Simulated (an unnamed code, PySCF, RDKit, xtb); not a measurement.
# AlSi2H3Cl2: a search for the lowest isomer, part 2 of 3

Given the formula AlSi2H3Cl2 and nothing else, which arrangement of the atoms is the most stable in the gas at 298.15 K, and what are its properties?

xtb, the unnamed code and PySCF; isolated molecules. The steps go on from the part before.

## (6) Refinement at B3LYP-D3(BJ)/def2-SVP

6 candidates are relaxed at B3LYP-D3(BJ)/def2-SVP (chosen among the lowest in one piece, with other spins of them). The first, c276b:

input.yaml reads:

```yaml
basis:
  gaussian:
    orbitals: def2-SVP
crystal:
  periodic: [false, false, false]
  atoms:
    - {symbol: Al, position_ang: [1.604595, -0.638326, -1.070834]}
    - {symbol: Cl, position_ang: [0.580167, -1.506916, 0.486877]}
    - {symbol: Cl, position_ang: [3.309646, -1.691442, -1.530655]}
    - {symbol: Si, position_ang: [1.279416, 1.706377, -1.646036]}
    - {symbol: Si, position_ang: [0.449519, 0.235924, -3.205772]}
    - {symbol: H, position_ang: [-0.017729, 1.981301, -0.914881]}
    - {symbol: H, position_ang: [-0.739701, -0.333401, -3.893812]}
    - {symbol: H, position_ang: [1.447652, -0.037768, -4.265160]}
magnetization:
  spin_polarized: false
hamiltonian:
  xc: {name: B3LYP}
  dispersion: d3bj
scf:
  lower_state_search: off
relax:
  f_tol: 0.003
```

Run with:

```bash
dft run input.yaml --threads 2 --pin off --max-ram 4350MiB --events-out events.jsonl --progress --plain --runs-dir runs
```

Log, cut to the lines that bear on the results:

```text
Warning: RAYON_NUM_THREADS=2 ignored (pool sized by the plan → 2); use --threads N
[...]
Functional definition: B3LYP
  name "B3LYP"
[...]
1024 factors; integrals over basis functions are off by at most 2.6e-4 eV
[...]
mean field -47435.78380913 eV, -1743.2329018563 hartree, gradient 3.4e-6 eV, S^2 0.000000; 0 other end points of the search recorded, 0 dependent functions left out
[...]
Atom 4 at     0.404884     0.420178    -3.732291 Å, force     0.000471    -0.000243    -0.001854 eV/Å
Atom 5 at    -0.589680     1.606130    -1.017146 Å, force     0.000614    -0.000420    -0.000070 eV/Å
Atom 6 at    -0.477526     1.117547    -4.706582 Å, force     0.000824    -0.000577     0.001005 eV/Å
Atom 7 at     1.466222    -0.380024    -4.395046 Å, force    -0.001202     0.000725     0.000610 eV/Å
Dipole moment:    -0.235299     0.230109    -0.306385 e Å
Checks for a lower state left out: stability, starts, cluster_reference, orbital_swaps, neighbouring_geometries, increment
```

Wall time 65 s (2 threads of Intel Xeon Platinum 8259CL at 2.50GHz (Skylake/Cascade Lake), shared host); peak memory 0.23 GiB.

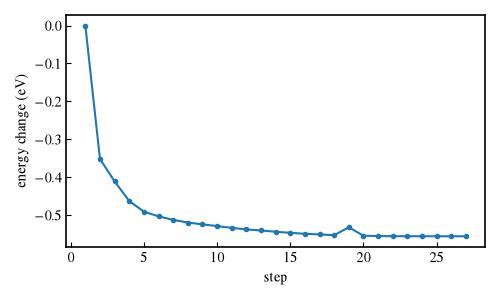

Energy along the run, all evaluated steps.

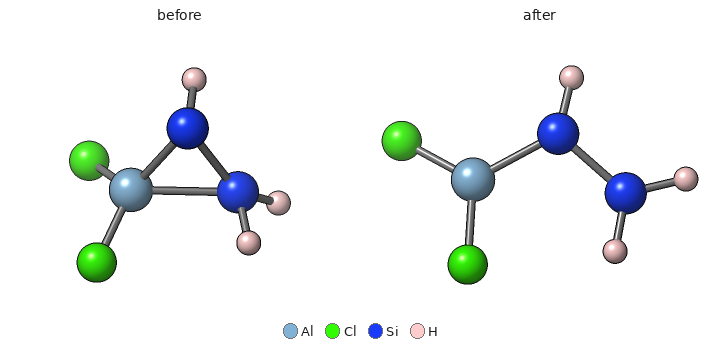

Before and after, at one scale.

After the run. Bond lengths: Al1–Cl2 2.104 Å, Al1–Cl3 2.107 Å, Al1–Si4 2.368 Å, Si4–Si5 2.167 Å, Si4–H6 1.489 Å, Si5–H7 1.488 Å, Si5–H8 1.485 Å. Angles: Cl2–Al1–Cl3 117.9°, Cl2–Al1–Si4 124.5°, Cl3–Al1–Si4 117.5°, Al1–Si4–Si5 110.1°, Al1–Si4–H6 122.9°, Si5–Si4–H6 116.2°, Si4–Si5–H7 125.4°, Si4–Si5–H8 119.9°, H7–Si5–H8 112.6°.

## (7) Ranking at B3LYP-D3(BJ)/def2-SVP

```
 label     spin  r2SCAN-D4/def2-SVP (kcal/mol)  B3LYP-D3(BJ)/def2-SVP, relaxed (kcal/mol)     time                                      note
 c276b  singlet                            0.0                                        0.0     65 s  rearranged to [SiH2]=[SiH][Al]([Cl])[Cl]
 c806a  singlet                            3.1                                        0.0     64 s                     same minimum as c276b
 c945b  singlet                            8.4                                       10.1     38 s                                          
 c154a  singlet                            8.4                                       10.1     54 s                     same minimum as c945b
c945bt  triplet                           18.4                                       16.3  2.3 min                                          
c475ar  singlet                           11.5                                       21.2     70 s
```

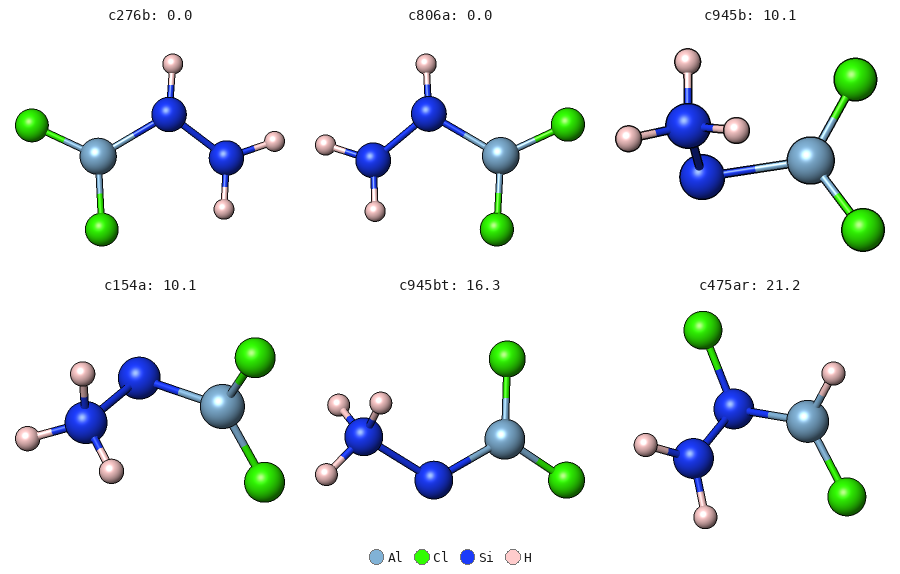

The relaxed structures, with energies at B3LYP-D3(BJ)/def2-SVP in kcal/mol.

## (8) Harmonic analysis of the finalists

The lowest few in one piece go on as finalists (c475ar drops out). Harmonic vibrations at B3LYP-D3(BJ)/def2-SVP test each finalist and give the zero-point energy and the thermal terms. The first, c276b:

input.yaml reads:

```yaml
basis:
  gaussian: {orbitals: def2-SVP}
crystal:
  periodic: [false, false, false]
  atoms:
    - {symbol: Al, position_ang: [1.775232, -0.800664, -0.497145]}
    - {symbol: Cl, position_ang: [1.652299, -1.178861, 1.568924]}
    - {symbol: Cl, position_ang: [3.111670, -1.966099, -1.636062]}
    - {symbol: Si, position_ang: [0.570464, 0.897543, -1.624926]}
    - {symbol: Si, position_ang: [0.404884, 0.420178, -3.732291]}
    - {symbol: H, position_ang: [-0.589680, 1.606130, -1.017146]}
    - {symbol: H, position_ang: [-0.477526, 1.117547, -4.706582]}
    - {symbol: H, position_ang: [1.466222, -0.380024, -4.395046]}
magnetization: {spin_polarized: false}
hamiltonian: {xc: {name: B3LYP}, dispersion: d3bj}
scf: {lower_state_search: off}
phonons: {}
```

Run with:

```bash
dft run input.yaml --threads 2 --pin off --max-ram 4350MiB --events-out events.jsonl --progress --plain --runs-dir runs
```

Log, cut to the lines that bear on the results:

```text
Warning: RAYON_NUM_THREADS=2 ignored (pool sized by the plan → 2); use --threads N
Functional definition: B3LYP
  name "B3LYP"
[...]
1026 factors; integrals over basis functions are off by at most 3.6e-4 eV
[...]
mean field -47436.36576729 eV, -1743.2542884244 hartree, gradient 4.2e-6 eV, S^2 0.000000; 0 other end points of the search recorded, 0 dependent functions left out
[...]
Atom 6 at    -0.477526     1.117547    -4.706582 Å, force     0.000828    -0.000589     0.001011 eV/Å
Atom 7 at     1.466222    -0.380024    -4.395046 Å, force    -0.001209     0.000744     0.000613 eV/Å
Dipole moment:    -0.235293     0.230112    -0.306388 e Å
Vibrations: 23.13 58.43 116.02 141.08 172.72 193.57 325.72 423.28 464.67 524.10 543.55 574.23 599.28 683.77 932.55 2229.08 2236.37 2266.86 cm⁻¹, zero-point energy 0.775421 eV
Checks for a lower state left out: stability, starts, cluster_reference, orbital_swaps, neighbouring_geometries, increment
```

It took 97 s on 2 threads of Intel Xeon Platinum 8259CL at 2.50GHz (Skylake/Cascade Lake), shared host; peak memory 0.23 GiB.

## (9) Zero-point energy and free-energy terms

At 298.15 K and 1 atm, ideal gas, rigid rotor and harmonic oscillator:

```
 label                      SMILES     spin  point group  lowest mode (cm⁻¹)  zero-point (kcal/mol)  G − E (kcal/mol)
 c276b  [SiH2]=[SiH][Al]([Cl])[Cl]  singlet           C1                  23                   17.9              -5.6
 c945b    [SiH3][Si][Al]([Cl])[Cl]  singlet           C1                  33                   17.9              -5.9
c945bt    [SiH3][Si][Al]([Cl])[Cl]  triplet           Cs                  35                   18.4              -6.0
```

Chiral structures get −RT ln 2 for their mirror image.

## (10) Energies at the top level

Single points at CCSD(T)/def2-SVP + MP2/def2-TZVPP - MP2/def2-SVP on the refined geometries decide the order.

c276b, CCSD(T)/def2-SVP:

Changes to input.yaml since step 8:

```diff
@@ -1,3 +1 @@
-basis:
-  gaussian: {orbitals: def2-SVP}
 crystal:
@@ -13,5 +11,7 @@
     - {symbol: H, position_ang: [1.466222, -0.380024, -4.395046]}
-magnetization: {spin_polarized: false}
-hamiltonian: {xc: {name: B3LYP}, dispersion: d3bj}
-scf: {lower_state_search: off}
-phonons: {}
+basis:
+  gaussian:
+    orbitals: def2-SVP
+correlation:
+  method: ccsd_t
+  frozen_orbitals: {Si: 5, H: 0, Cl: 5, Al: 5}
```

Run with:

```bash
dft run input.yaml --threads 2 --pin off --max-ram 4350MiB --events-out events.jsonl --progress --plain --runs-dir runs
```

Log, cut to the lines that bear on the results:

```text
Warning: RAYON_NUM_THREADS=2 ignored (pool sized by the plan → 2); use --threads N
Functional definition: HF
  name "HF"
[...]
965 factors; integrals over basis functions are off by at most 1.0e-3 eV
[...]
mean field -47350.00595545 eV, -1740.0806238762 hartree, gradient 1.3e-6 eV, S^2 0.000000; 0 other end points of the search recorded, 0 dependent functions left out; unrestricted orbitals would lower it
25 core orbitals not correlated: weight in the atoms' cores, before any rotation towards them, 1.000 or more for the frozen orbitals, at most 0.000 for the correlated occupied ones
reference -47350.00595545 eV, -1740.0806238762 hartree; 14, 14 occupied and 66, 66 virtual orbitals, 965 factors
second order -13.77879088 eV of doubles, -0.00000000 eV of singles
cycle   1  -14.96364263 eV  change    -1.2e0 eV  update   9.9e-2
[...]
cycle  10  -15.47158567 eV  change    2.0e-5 eV  update   1.6e-5
perturbative correction -0.49093133 eV, -0.0180413938 hartree
Total energy: -47365.96847246 eV, -1740.6672355563 hartree
```

Wall time 6 s (2 threads of Intel Xeon Platinum 8259CL at 2.50GHz (Skylake/Cascade Lake), shared host); peak memory 0.35 GiB.

## (11) c276b at MP2/def2-TZVPP

input.yaml reads:

```yaml
crystal:
  periodic: [false, false, false]
  atoms:
    - symbol: Al
      position_ang: [1.775232, -0.800664, -0.497145]
    - symbol: Cl
      position_ang: [1.652299, -1.178861, 1.568924]
    - symbol: Cl
      position_ang: [3.111670, -1.966099, -1.636062]
    - symbol: Si
      position_ang: [0.570464, 0.897543, -1.624926]
    - symbol: Si
      position_ang: [0.404884, 0.420178, -3.732291]
    - symbol: H
      position_ang: [-0.589680, 1.606130, -1.017146]
    - symbol: H
      position_ang: [-0.477526, 1.117547, -4.706582]
    - symbol: H
      position_ang: [1.466222, -0.380024, -4.395046]
basis:
  gaussian: {orbitals: def2-TZVPP}
correlation: {method: mp2, frozen_orbitals: {Si: 5, H: 0, Cl: 5, Al: 5}}
```

Run with:

```bash
dft run input.yaml --threads 2 --pin off --max-ram 4350MiB --events-out events.jsonl --progress --plain --runs-dir runs
```

Log, cut to the lines that bear on the results:

```text
Warning: RAYON_NUM_THREADS=2 ignored (pool sized by the plan → 2); use --threads N
Functional definition: HF
  name "HF"
[...]
1474 factors; integrals over basis functions are off by at most 1.2e-3 eV
[...]
mean field -47366.36074814 eV, -1740.6816514218 hartree, gradient 1.7e-6 eV, S^2 0.000000; 0 other end points of the search recorded, 0 dependent functions left out; unrestricted orbitals would lower it
25 core orbitals not correlated: weight in the atoms' cores, before any rotation towards them, 1.000 or more for the frozen orbitals, at most 0.000 for the correlated occupied ones
reference -47366.36074814 eV, -1740.6816514218 hartree; 14, 14 occupied and 213, 213 virtual orbitals, 1474 factors
second order -18.46619053 eV of doubles, -0.00000000 eV of singles
Total energy: -47384.82693867 eV, -1741.3602714070 hartree
```

Wall time 8.7 s (2 threads of Intel Xeon Platinum 8259CL at 2.50GHz (Skylake/Cascade Lake), shared host); peak memory 0.65 GiB.

## (12) c945b at CCSD(T)/def2-SVP

input.yaml reads:

```yaml
crystal:
  periodic: [false, false, false]
  atoms:
    - symbol: Al
      position_ang: [-1.447720, -0.360826, -0.193101]
    - symbol: Cl
      position_ang: [-0.792361, 1.630754, -0.479087]
    - symbol: Cl
      position_ang: [-2.233543, -0.881169, 1.699134]
    - symbol: Si
      position_ang: [0.781515, -2.610854, -1.074916]
    - symbol: Si
      position_ang: [-1.303205, -1.952524, -2.051360]
    - symbol: H
      position_ang: [1.575584, -1.597046, -0.311416]
    - symbol: H
      position_ang: [0.265984, -3.620257, -0.087329]
    - symbol: H
      position_ang: [1.703156, -3.300730, -2.024487]
basis:
  gaussian:
    orbitals: def2-SVP
correlation:
  method: ccsd_t
  frozen_orbitals: {Si: 5, H: 0, Cl: 5, Al: 5}
```

Run with:

```bash
dft run input.yaml --threads 2 --pin off --max-ram 4350MiB --events-out events.jsonl --progress --plain --runs-dir runs
```

Log, cut to the lines that bear on the results:

```text
Warning: RAYON_NUM_THREADS=2 ignored (pool sized by the plan → 2); use --threads N
Functional definition: HF
  name "HF"
[...]
962 factors; integrals over basis functions are off by at most 1.1e-3 eV
[...]
mean field -47349.77866352 eV, -1740.0722710518 hartree, gradient 1.7e-6 eV, S^2 0.000000; 0 other end points of the search recorded, 0 dependent functions left out; unrestricted orbitals would lower it
25 core orbitals not correlated: weight in the atoms' cores, before any rotation towards them, 1.000 or more for the frozen orbitals, at most 0.000 for the correlated occupied ones
reference -47349.77866352 eV, -1740.0722710518 hartree; 14, 14 occupied and 66, 66 virtual orbitals, 962 factors
second order -13.43278770 eV of doubles, -0.00000000 eV of singles
cycle   1  -14.74681319 eV  change    -1.3e0 eV  update   1.0e-1
[...]
cycle  11  -15.27972696 eV  change    1.0e-5 eV  update   2.8e-5
perturbative correction -0.41331825 eV, -0.0151891656 hartree
Total energy: -47365.47170874 eV, -1740.6489798262 hartree
```

Run time: 6 s. Hardware: 2 threads of Intel Xeon Platinum 8259CL at 2.50GHz (Skylake/Cascade Lake), shared host; peak memory 0.35 GiB.

For c276b, c945b the log finds that unrestricted Hartree-Fock orbitals lie lower, a sign to watch the closed-shell reference there.

## (13) Putting it together

Energies in kcal/mol from c276b; G adds the thermal terms to the CCSD(T)/def2-SVP + MP2/def2-TZVPP - MP2/def2-SVP energy.

```csv
label,SMILES,spin,B3LYP-D3(BJ)/def2-SVP,HF/def2-SVP,MP2/def2-SVP,CCSD(T)/def2-SVP + MP2/def2-TZVPP - MP2/def2-SVP,G,share at equilibrium,T1
c276b,[SiH2]=[SiH][Al]([Cl])[Cl],singlet,0.0,0.0,0.0,0.0,0.0,100.0 %,0.014
c945b,[SiH3][Si][Al]([Cl])[Cl],singlet,10.1,5.2,13.2,10.1,9.8,< 0.1 %,0.013
c945bt,[SiH3][Si][Al]([Cl])[Cl],triplet,16.3,-7.3,13.1,16.6,16.2,< 0.1 %,0.014
```

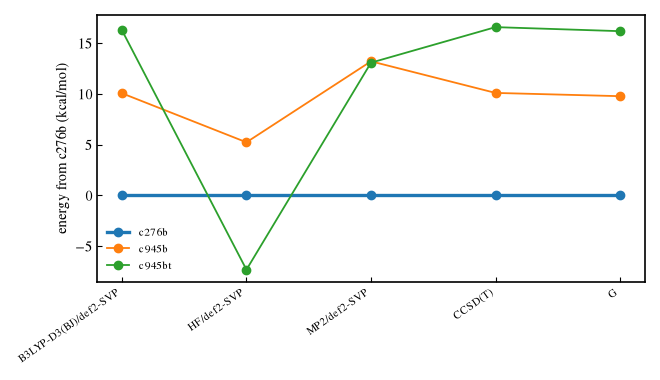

The finalists at each level, measured from c276b.

Lowest found: c276b, `[SiH2]=[SiH][Al]([Cl])[Cl]`, a singlet of point group C1. Bond lengths: Al1–Cl2 2.104 Å, Al1–Cl3 2.107 Å, Al1–Si4 2.368 Å, Si4–Si5 2.167 Å, Si4–H6 1.489 Å, Si5–H7 1.488 Å, Si5–H8 1.485 Å. Angles: Cl2–Al1–Cl3 117.9°, Cl2–Al1–Si4 124.5°, Cl3–Al1–Si4 117.5°, Al1–Si4–Si5 110.1°, Al1–Si4–H6 122.9°, Si5–Si4–H6 116.2°, Si4–Si5–H7 125.4°, Si4–Si5–H8 119.9°, H7–Si5–H8 112.6°.

```xyz
8

Al    1.7752   -0.8007   -0.4971
Cl    1.6523   -1.1789    1.5689
Cl    3.1117   -1.9661   -1.6361
Si    0.5705    0.8975   -1.6249
Si    0.4049    0.4202   -3.7323
H    -0.5897    1.6061   -1.0171
H    -0.4775    1.1175   -4.7066
H     1.4662   -0.3800   -4.3950
```

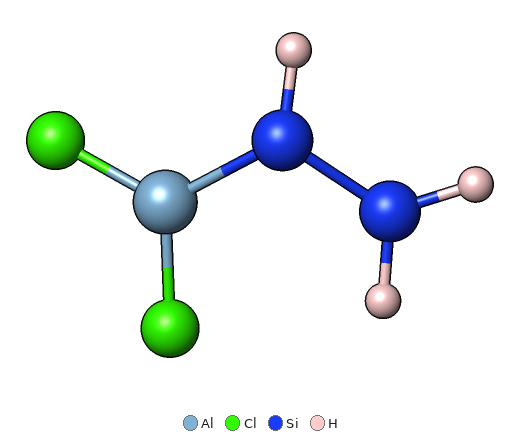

The lowest structure found, seen from a chosen angle (aluminium light blue, chlorine green, silicon blue, hydrogen pink).

(Continued in part 3 of 3.)
